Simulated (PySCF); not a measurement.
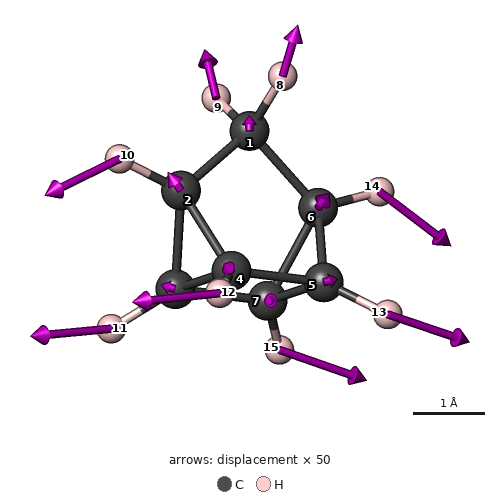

This is a relaxation of C$_{7}$H$_{8}$. The starting structure is drawn; purple arrows show the displacements, magnified 50 times. The two geometries are superimposed by the best rigid fit.

The picture is a ball-and-stick view, seen at a tilt.

The start comes from GFN2-xTB.

Method: PySCF, PBE0-D3(BJ)/def2-SVP geometry optimisation, gas phase. 

### What did the optimiser do to the structure, and how much energy did it gain?

Over 3 geometry steps the energy falls by 0.039 eV. The largest force component goes from 0.51 to 0.0068 eV/Å. The largest moves after the best rigid fit, 0.029 Å, are those of H atoms. Largest moves by element: H 0.029 Å, C 0.007 Å. Near-neighbour distances that change, for instance: C–H 1.075 → 1.090 Å, C–H 1.091 → 1.102 Å, C–C 1.533 → 1.541 Å, C–C 1.505 → 1.509 Å. The run took roughly 24 core-seconds on a shared host.
